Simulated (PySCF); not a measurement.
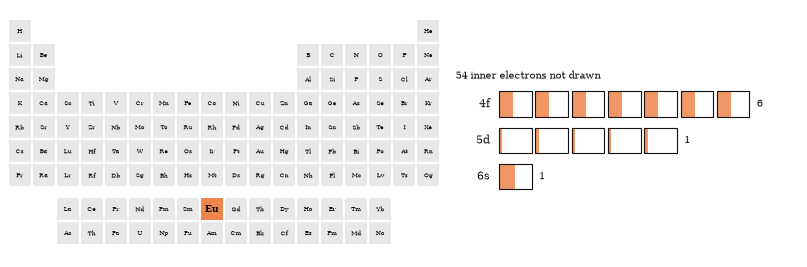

Figure 1. Left, the place of europium in the periodic table; right, the outer shells of the nominal configuration: a box for each of the 2l + 1 orbitals, shaded by the share of the shell that is filled, with the electron count at the right.

## Run report: Eu⁺, atomic calculation

- system: Eu⁺, configuration 1s2 2s2 2p6 3s2 3p6 3d10 4s2 4p6 4d10 4f6 5s2 5p6 5d1 6s1, multiplicity 9.
- method: unrestricted PBEsol, ANO-RCC-VTZP, spin-free X2C-1e, Gaussian nucleus (PySCF)

**The input**
```python
from pyscf import gto, scf, dft, mp, cc
import basis_set_exchange as bse
mol = gto.M(atom="Eu 0 0 0", charge=1, spin=8, symmetry="D2h",
            basis=gto.basis.parse(bse.get_basis("ANO-RCC-VTZP", elements=["Eu"], fmt="nwchem")),
            nucmod="G")
mf = dft.UKS(mol, xc="PBEsol").sfx2c1e()
mf.irrep_nelec = {'Ag': (10, 9), 'B1g': (3, 2), 'B2g': (2, 2), 'B3g': (2, 2), 'Au': (1, 0), 'B1u': (5, 4), 'B2u': (6, 4), 'B3u': (6, 4)}
mf.kernel()
```

The script is an equivalent of what the driver set up; the driver started from orbitals of its own, so the log can be shorter than this script's would be, and it computed the properties (radii, ⟨L²⟩, response) afterwards. It held the occupations shell by shell, which the script's counts by irreducible representation don't always enforce.

**The program's output (extracts)**
```
damping factor = 0
level_shift factor = 0
DIIS = <class 'pyscf.scf.diis.CDIIS'>
diis_start_cycle = 1
diis_space = 10
diis_damp = 0
SCF conv_tol = 1e-09
SCF conv_tol_grad = None
number electrons alpha = 35  beta = 27
XC functionals = PBEsol
    J. P. Perdew, A. Ruzsinszky, G. I. Csonka, O. A. Vydrov, G. E. Scuseria, L. A. Constantin, X. Zhou, and K. Burke.,  Phys. Rev. Lett. 100, 136406 (2008)
    J. P. Perdew, A. Ruzsinszky, G. I. Csonka, O. A. Vydrov, G. E. Scuseria, L. A. Constantin, X. Zhou, and K. Burke.,  Phys. Rev. Lett. 100, 136406 (2008)
cycle= 1 E= -10838.6193206019  delta_E= -0.0204  |g|= 0.208  |ddm|= 0.278
cycle= 2 E= -10838.6131121043  delta_E= 0.00621  |g|= 0.294  |ddm|= 0.136
cycle= 3 E= -10838.6244910796  delta_E= -0.0114  |g|= 0.0126  |ddm|= 0.0867
cycle= 4 E= -10838.6245352581  delta_E= -4.42e-05  |g|= 0.00157  |ddm|= 0.0299
cycle= 5 E= -10838.6245393478  delta_E= -4.09e-06  |g|= 0.000774  |ddm|= 0.0145
cycle= 6 E= -10838.6245406041  delta_E= -1.26e-06  |g|= 8.36e-05  |ddm|= 0.0131
cycle= 7 E= -10838.6245405425  delta_E= 6.15e-08  |g|= 0.00048  |ddm|= 0.00178
cycle= 8 E= -10838.6245406083  delta_E= -6.58e-08  |g|= 1.58e-05  |ddm|= 0.00154
cycle= 9 E= -10838.6245406084  delta_E= -1.24e-10  |g|= 1.28e-06  |ddm|= 9.63e-05
converged SCF energy = -10838.6245406084  <S^2> = 20.001607  2S+1 = 9.0003571
```

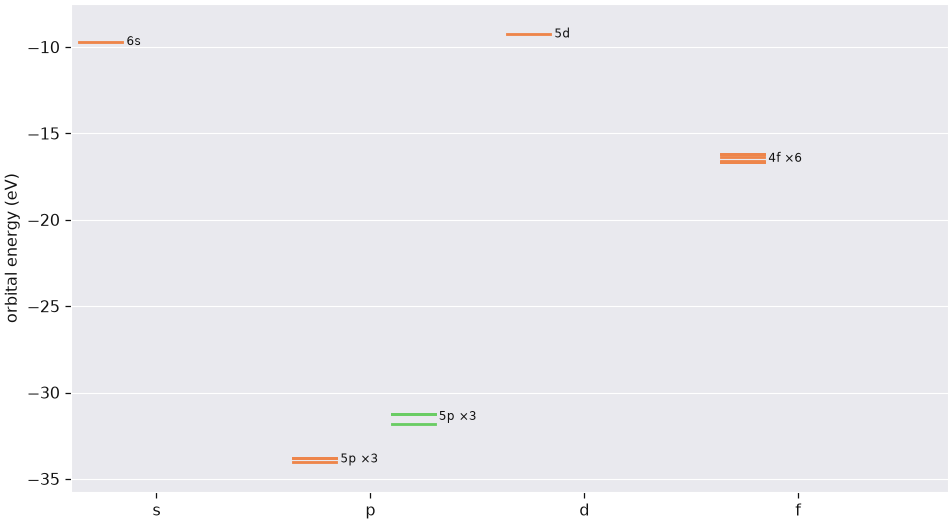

Figure 2. Orbital energies of the mean field, from the top down to −34.0 eV, by angular momentum, α spin at the left of each column and β at the right; ×n counts the orbitals under one label. Empty levels that the record names by l alone aren't drawn. The highest filled orbital is 5d α at −9.24 eV, the lowest empty one f α at −16.3 eV.

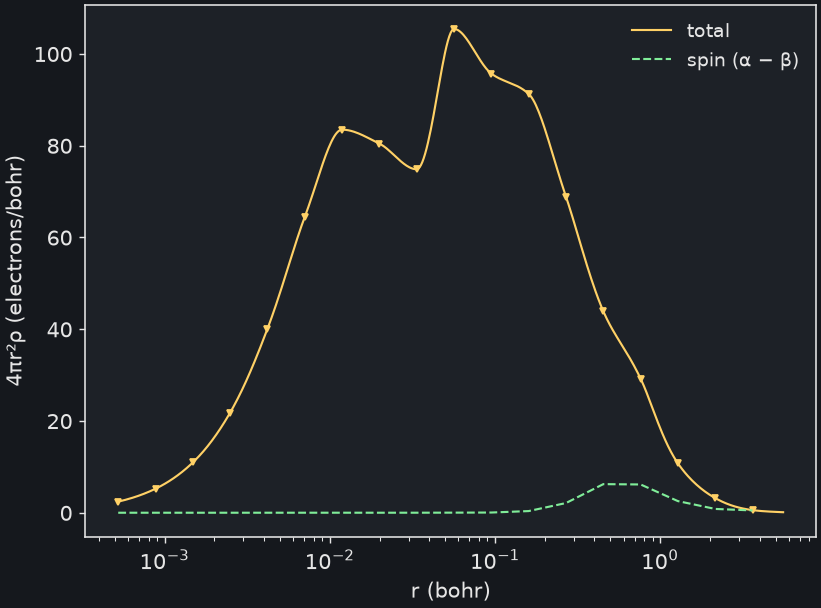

Figure 3. Spherically averaged radial density 4πr²ρ of the mean field and its spin part; markers are the stored points, which are sparse, and the line is a monotone interpolation between them. The largest stored value is 105 electrons/bohr at r = 0.057 bohr. Root-mean-square radii of the shells: 4d 0.703, 4f 1.01, 5s 1.45, 5p 1.69, 5d 2.88, 6s 3.86 bohr.

**Results in brief**

| quantity | value |
| --- | --- |
| outcome | converged |
| total energy | −10838.6245 hartree |
| ⟨S²⟩ | 20.002 |
| ⟨L²⟩ | 18.19 |
| SCF iterations | 9 |
| hardware | 1 CPU thread, shared host |
| CPU time | 3.4 s (integrals apart) |

**Remarks**

The driver held the occupations shell by shell, and empty f levels lie below the filled 5d. Radii and densities are those of the two-component orbitals, without the picture-change correction, so the innermost s shells come out slightly too small (about 1 % for 1s near Z = 40, more for heavier atoms). This is not the ground configuration of the species. ⟨L²⟩ departs from that of the intended term, so the determinant mixes terms.
